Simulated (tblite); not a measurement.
# ZrH2SOF2 (SMILES [OH][Zr]([F])([F])[SH]): a chain of runs

Aim: a single-point energy (GFN2-xTB), then a single-point energy (GFN2-xTB), then a single-point energy (GFN2-xTB), then the energy (GFN2-xTB), then the energy (GFN2-xTB), then a single-point energy (GFN2-xTB), then a single-point energy (GFN2-xTB) of ZrH2SOF2. The setting varied is the dielectric constant. The job is set up through a Python script.

Program for the calculation: tblite 0.8.0.

2 further runs of the same task are left out: 2 set aside as unsound or not needed.

## Step 1: The system as given

ZrH2SOF2: 7 atoms, total charge 0, spin state singlet. SMILES: `[OH][Zr]([F])([F])[SH]`. The shape is that of a PBE0-D4/def2-TZVP optimisation. This is one conformer, not always the lowest.

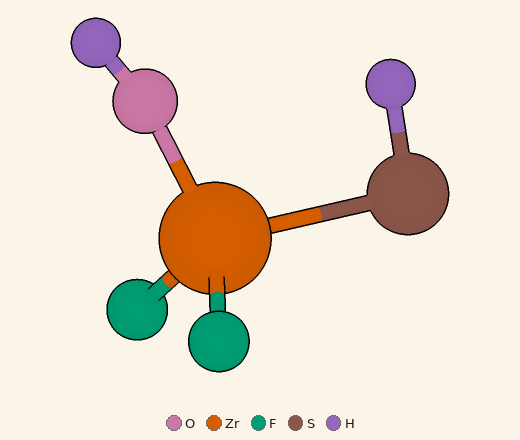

Viewed from a chosen angle; oxygen pink, zirconium orange, fluorine teal, sulfur brown, hydrogen purple.

## Step 2: A single-point energy at GFN2-xTB (GB ε = 1.5) (run 1)

Input file molecule.xyz:

```xyz
7
start geometry
O     -1.073400     0.353600     0.990400
Zr     0.227100    -0.603700    -0.005500
F      1.599500    -1.286500     1.118000
F     -0.544600    -2.082700    -0.915700
S      1.196600     0.954900    -1.638100
H     -1.750900     0.648300     1.593300
H      0.407100     1.948200    -1.188100
```

Input file job.py:

```python
import json
import numpy as np
from tblite.interface import Calculator
from tblite.interface import symbols_to_numbers

symbols = list(map(str, np.loadtxt("molecule.xyz", skiprows=2, usecols=0, dtype=str, ndmin=1)))
numbers = np.array(symbols_to_numbers(symbols))
positions = np.loadtxt("molecule.xyz", skiprows=2, usecols=(1, 2, 3), ndmin=2) / 0.5291772

xtb = Calculator("GFN2-xTB", numbers, positions, charge=0, uhf=0)
xtb.add("gb-solvation", 1.5, "p16")
sp = xtb.singlepoint()

print(f"Total energy: {sp.get('energy') * 27.211386:.8f} eV")
eps = np.atleast_2d(sp.get("orbital-energies")) * 27.211386
occ = np.atleast_2d(sp.get("orbital-occupations"))
filled = occ.sum(axis=0) if eps.shape[0] == 1 else occ[0]
homo = np.nonzero(filled > 0.5)[0].max()
print("  MO   occupation   energy/eV")
for i in range(max(0, homo - 4), min(eps.shape[1], homo + 5)):
    print(f"{i + 1:4d} {filled[i]:10.4f} {eps[0, i]:12.4f}")
mu = sp.get("dipole") * 2.541746
print(f"Dipole moment: {np.linalg.norm(mu):.4f} D, components " + " ".join(f"{c:.4f}" for c in mu))
q = sp.get("charges")
print("Charges:", " ".join(f"{s}{i + 1}={c:+.4f}" for i, (s, c) in enumerate(zip(symbols, q))))
out = {k: np.asarray(sp.get(k)).tolist() for k in ("energy", "gradient", "charges", "dipole", "orbital-energies", "orbital-occupations")}
out.update(symbols=symbols, positions=(positions * 0.529177210903).tolist())
json.dump(out, open("results.json", "w"))
```

Launch:

```
python job.py
```

What it wrote:

```text
------------------------------------------------------------
  cycle        total energy    energy error   density error
------------------------------------------------------------
      1     -19.44468753761  -1.9505103E+01   3.6687938E-01
      2     -19.64888019300  -2.0419266E-01   2.1832128E-01
      3     -19.66052316917  -1.1642976E-02   9.0726053E-02
      4     -19.66124493054  -7.2176137E-04   3.2078701E-02
      5     -19.66238328619  -1.1383557E-03   1.0668131E-02
      6     -19.66245801257  -7.4726373E-05   7.8701620E-03
      7     -19.66248127164  -2.3259074E-05   3.3787167E-03
      8     -19.66251529944  -3.4027797E-05   1.5956122E-03
      9     -19.66251659635  -1.2969072E-06   2.7351567E-04
     10     -19.66251664334  -4.6991588E-08   1.7162981E-04
     11     -19.66251665598  -1.2646794E-08   3.7378981E-05
     12     -19.66251665613  -1.4975399E-10   8.1864543E-06
------------------------------------------------------------

 total:                                   0.004 sec
Total energy: -535.04433046 eV
  MO   occupation   energy/eV
  12     2.0000     -13.5542
  13     2.0000     -12.6765
  14     2.0000     -12.6656
  15     2.0000     -11.4418
  16     2.0000     -10.7271
  17     0.0000      -7.9465
  18     0.0000      -7.9364
  19     0.0000      -7.4922
  20     0.0000      -6.8096
Dipole moment: 4.4334 D, components -3.0893 1.9585 2.5050
Charges: O1=-0.6452 Zr2=+1.3843 F3=-0.4450 F4=-0.4449 S5=-0.3848 H6=+0.3380 H7=+0.1977
```

Wall time 0.16 s (1 thread of Arm Neoverse V1, shared host).

## Step 3: A single-point energy at GFN2-xTB (GB ε = 2) (run 2)

molecule.xyz is that of step 2.

Input file xtb_job.py:

```python
import json
import numpy as np
from tblite.interface import Calculator
from tblite.interface import symbols_to_numbers

symbols = list(map(str, np.loadtxt("molecule.xyz", skiprows=2, usecols=0, dtype=str, ndmin=1)))
numbers = np.array(symbols_to_numbers(symbols))
positions = np.loadtxt("molecule.xyz", skiprows=2, usecols=(1, 2, 3), ndmin=2) / 0.5291772

calculator = Calculator("GFN2-xTB", numbers, positions, charge=0, uhf=0)
calculator.add("gb-solvation", 2, "p16")
res = calculator.singlepoint()

print(f"Total energy: {res.get('energy') * 627.5095:.8f} kcal/mol")
eps = np.atleast_2d(res.get("orbital-energies")) * 27.211386
occ = np.atleast_2d(res.get("orbital-occupations"))
filled = occ.sum(axis=0) if eps.shape[0] == 1 else occ[0]
homo = np.nonzero(filled > 0.5)[0].max()
print(f"HOMO {eps[0, homo]:.4f} eV")
if homo + 1 < eps.shape[1]:
    print(f"LUMO {eps[0, homo + 1]:.4f} eV, gap {eps[0, homo + 1] - eps[0, homo]:.4f} eV")
mu = res.get("dipole") * 2.541746
print(f"|mu|: {np.linalg.norm(mu):.4f} D, components " + " ".join(f"{c:.4f}" for c in mu))
q = res.get("charges")
print("Charges:", " ".join(f"{s}{i + 1}={c:+.4f}" for i, (s, c) in enumerate(zip(symbols, q))))
out = {k: np.asarray(res.get(k)).tolist() for k in ("energy", "gradient", "charges", "dipole", "orbital-energies", "orbital-occupations")}
out.update(symbols=symbols, positions=(positions * 0.529177210903).tolist())
json.dump(out, open("results.json", "w"))
```

Launch:

```
python xtb_job.py
```

What it wrote:

```text
------------------------------------------------------------
  cycle        total energy    energy error   density error
------------------------------------------------------------
      1     -19.45632800053  -1.9516743E+01   3.6687938E-01
      2     -19.65199238735  -1.9566439E-01   2.1512793E-01
      3     -19.66397163955  -1.1979252E-02   9.0979262E-02
      4     -19.66455868321  -5.8704366E-04   3.5113744E-02
      5     -19.66634837990  -1.7896967E-03   1.0772561E-02
      6     -19.66641252584  -6.4145941E-05   7.2516954E-03
      7     -19.66640854858   3.9772614E-06   3.9006613E-03
      8     -19.66645198760  -4.3439022E-05   1.4808765E-03
      9     -19.66645304714  -1.0595413E-06   2.7601019E-04
     10     -19.66645308187  -3.4725609E-08   1.8882516E-04
     11     -19.66645309554  -1.3671325E-08   4.9500992E-05
     12     -19.66645309599  -4.5373838E-10   1.0407769E-05
------------------------------------------------------------

 total:                                   0.004 sec
Total energy: -12340.88614904 kcal/mol
HOMO -10.6539 eV
LUMO -7.8415 eV, gap 2.8124 eV
|mu|: 4.5038 D, components -3.1372 1.9967 2.5407
Charges: O1=-0.6468 Zr2=+1.4029 F3=-0.4532 F4=-0.4532 S5=-0.3947 H6=+0.3412 H7=+0.2038
```

Wall time 0.16 s (1 thread of Arm Neoverse V1, shared host).

Run 3 isn't shown in full; the table further down has it.

## Step 4: The energy at GFN2-xTB (GB ε = 8) (run 4)

Input file start.xyz:

```xyz
7
start geometry
O     -1.073400     0.353600     0.990400
Zr     0.227100    -0.603700    -0.005500
F      1.599500    -1.286500     1.118000
F     -0.544600    -2.082700    -0.915700
S      1.196600     0.954900    -1.638100
H     -1.750900     0.648300     1.593300
H      0.407100     1.948200    -1.188100
```

Input file job.py:

```python
import json
import numpy as np
from tblite.interface import Calculator
from tblite.interface import symbols_to_numbers

symbols = list(map(str, np.loadtxt("start.xyz", skiprows=2, usecols=0, dtype=str, ndmin=1)))
numbers = np.array(symbols_to_numbers(symbols))
positions = np.loadtxt("start.xyz", skiprows=2, usecols=(1, 2, 3), ndmin=2) / 0.52917721

tb = Calculator("GFN2-xTB", numbers, positions, charge=0, uhf=0)
tb.add("gb-solvation", 8, "p16")
wfn = tb.singlepoint()

print(f"Energy: {wfn.get('energy') * 627.5095:.8f} kcal/mol")
eps = np.atleast_2d(wfn.get("orbital-energies")) * 27.211386
occ = np.atleast_2d(wfn.get("orbital-occupations"))
filled = occ.sum(axis=0) if eps.shape[0] == 1 else occ[0]
homo = np.nonzero(filled > 0.5)[0].max()
print("  MO   occupation   energy/eV")
for i in range(max(0, homo - 4), min(eps.shape[1], homo + 5)):
    print(f"{i + 1:4d} {filled[i]:10.4f} {eps[0, i]:12.4f}")
mu = wfn.get("dipole") * 2.541746
print(f"Dipole moment: {np.linalg.norm(mu):.4f} D, components " + " ".join(f"{c:.4f}" for c in mu))
q = wfn.get("charges")
print("Charges:", " ".join(f"{s}{i + 1}={c:+.4f}" for i, (s, c) in enumerate(zip(symbols, q))))
out = {k: np.asarray(wfn.get(k)).tolist() for k in ("energy", "gradient", "charges", "dipole", "orbital-energies", "orbital-occupations")}
out.update(symbols=symbols, positions=(positions * 0.529177210903).tolist())
json.dump(out, open("results.json", "w"))
```

Launch:

```
python job.py
```

What it wrote:

```text
------------------------------------------------------------
  cycle        total energy    energy error   density error
------------------------------------------------------------
      1     -19.48251905475  -1.9542934E+01   3.6687938E-01
      2     -19.65947250385  -1.7695345E-01   2.0918090E-01
      3     -19.67221382450  -1.2741321E-02   9.2661638E-02
      4     -19.67242598343  -2.1215893E-04   4.2530026E-02
      5     -19.67577647166  -3.3504882E-03   1.2680648E-02
      6     -19.67583999559  -6.3523935E-05   6.3652349E-03
      7     -19.67580117693   3.8818667E-05   4.6705025E-03
      8     -19.67585565650  -5.4479572E-05   1.2788626E-03
      9     -19.67585643057  -7.7407603E-07   3.1710989E-04
     10     -19.67585649100  -6.0426643E-08   2.4174910E-04
     11     -19.67585651194  -2.0936668E-08   7.0387898E-05
     12     -19.67585651315  -1.2073720E-09   8.9991985E-06
------------------------------------------------------------

 total:                                   0.004 sec
Energy: -12346.78688264 kcal/mol
  MO   occupation   energy/eV
  12     2.0000     -13.3090
  13     2.0000     -12.3528
  14     2.0000     -12.3387
  15     2.0000     -11.2016
  16     2.0000     -10.4803
  17     0.0000      -7.5900
  18     0.0000      -7.5774
  19     0.0000      -7.1451
  20     0.0000      -6.4507
Dipole moment: 4.6866 D, components -3.2623 2.0910 2.6361
Charges: O1=-0.6486 Zr2=+1.4451 F3=-0.4727 F4=-0.4727 S5=-0.4196 H6=+0.3495 H7=+0.2190
```

Wall time 0.16 s (1 thread of Arm Neoverse V1, shared host).

Runs 5 to 6 aren't shown in full; the table further down has their settings and results.

## Step 5: The energy at GFN2-xTB (GB ε = 80) (run 7)

molecule.xyz is that of step 3.

Input file xtb_job.py:

```python
"""GFN2-xTB single point"""
import json
import numpy as np
from tblite.interface import Calculator
from tblite.interface import symbols_to_numbers

symbols = list(map(str, np.loadtxt("molecule.xyz", skiprows=2, usecols=0, dtype=str, ndmin=1)))
numbers = np.array(symbols_to_numbers(symbols))
positions = np.loadtxt("molecule.xyz", skiprows=2, usecols=(1, 2, 3), ndmin=2) / 0.529177210903

xtb = Calculator("GFN2-xTB", numbers, positions, charge=0, uhf=0)
xtb.add("gb-solvation", 80, "p16")
res = xtb.singlepoint()

print(f"total energy: {res.get('energy') * 627.5095:.8f} kcal/mol")
eps = np.atleast_2d(res.get("orbital-energies")) * 27.211386
occ = np.atleast_2d(res.get("orbital-occupations"))
filled = occ.sum(axis=0) if eps.shape[0] == 1 else occ[0]
homo = np.nonzero(filled > 0.5)[0].max()
print("  MO   occupation   energy/eV")
for i in range(max(0, homo - 4), min(eps.shape[1], homo + 5)):
    print(f"{i + 1:4d} {filled[i]:10.4f} {eps[0, i]:12.4f}")
mu = res.get("dipole") * 2.541746
print(f"dipole: {np.linalg.norm(mu):.4f} D, components " + " ".join(f"{c:.4f}" for c in mu))
q = res.get("charges")
print("Charges:", " ".join(f"{s}{i + 1}={c:+.4f}" for i, (s, c) in enumerate(zip(symbols, q))))
out = {k: np.asarray(res.get(k)).tolist() for k in ("energy", "gradient", "charges", "dipole", "orbital-energies", "orbital-occupations")}
out.update(symbols=symbols, positions=(positions * 0.529177210903).tolist())
json.dump(out, open("results.json", "w"))
```

Launch:

```
python xtb_job.py
```

What it wrote:

```text
------------------------------------------------------------
  cycle        total energy    energy error   density error
------------------------------------------------------------
      1     -19.49037636774  -1.9550792E+01   3.6687938E-01
      2     -19.66187671210  -1.7150034E-01   2.0770000E-01
      3     -19.67486580261  -1.2989091E-02   9.3397553E-02
      4     -19.67503778711  -1.7198450E-04   4.4559987E-02
      5     -19.67875642408  -3.7186370E-03   1.3887961E-02
      6     -19.67882563580  -6.9211719E-05   6.3557313E-03
      7     -19.67878126754   4.4368257E-05   4.8632145E-03
      8     -19.67883749089  -5.6223353E-05   1.2544812E-03
      9     -19.67883820956  -7.1867234E-07   3.3630460E-04
     10     -19.67883827909  -6.9530813E-08   2.5382400E-04
     11     -19.67883830539  -2.6295922E-08   7.2022208E-05
     12     -19.67883830670  -1.3072530E-09   7.5556642E-06
------------------------------------------------------------

 total:                                   0.004 sec
total energy: -12348.65798642 kcal/mol
  MO   occupation   energy/eV
  12     2.0000     -13.2458
  13     2.0000     -12.2755
  14     2.0000     -12.2609
  15     2.0000     -11.1484
  16     2.0000     -10.4261
  17     0.0000      -7.5102
  18     0.0000      -7.4970
  19     0.0000      -7.0676
  20     0.0000      -6.3701
dipole: 4.7496 D, components -3.3058 2.1219 2.6699
Charges: O1=-0.6486 Zr2=+1.4578 F3=-0.4789 F4=-0.4788 S5=-0.4280 H6=+0.3524 H7=+0.2241
```

Wall time 0.16 s (1 thread of Arm Neoverse V1, shared host).

## Step 6: The series

| run | level | dielectric constant | energy (Eh) | dipole moment (D) | HOMO energy (eV) | LUMO energy (eV) | wall time |
| --- | --- | --- | --- | --- | --- | --- | --- |
| 1 | GFN2-xTB (GB ε = 1.5) | 1.5 | -19.662517 | 4.43 | -10.73 | -7.95 | 0.16 s |
| 2 | GFN2-xTB (GB ε = 2) | 2 | -19.666453 | 4.50 | -10.65 | -7.84 | 0.16 s |
| 3 | GFN2-xTB (GB ε = 4) | 4 | -19.672633 | 4.62 | -10.54 | -7.68 | 0.16 s |
| 4 | GFN2-xTB (GB ε = 8) | 8 | -19.675857 | 4.69 | -10.48 | -7.59 | 0.16 s |
| 5 | GFN2-xTB (GB ε = 20) | 20 | -19.677836 | 4.73 | -10.44 | -7.54 | 0.16 s |
| 6 | GFN2-xTB (GB ε = 40) | 40 | -19.678503 | 4.74 | -10.43 | -7.52 | 0.16 s |
| 7 | GFN2-xTB (GB ε = 80) | 80 | -19.678838 | 4.75 | -10.43 | -7.51 | 0.16 s |

## Step 7: Summary of results

| quantity | value |
| --- | --- |
| run 7, GFN2-xTB: total energy | -19.67884 Eh |
| run 7, GFN2-xTB: dipole moment | 4.75 D |
| run 7, GFN2-xTB: HOMO energy | -10.43 eV |
| run 7, GFN2-xTB: LUMO energy | -7.51 eV |
| run 7, GFN2-xTB: HOMO–LUMO gap | 2.92 eV |
| run 7, GFN2-xTB: largest force on an atom | 1.364 eV/Å |

Over the runs the total energy spans 0.444 eV. All runs together took 1.1 s, the longest 0.16 s.
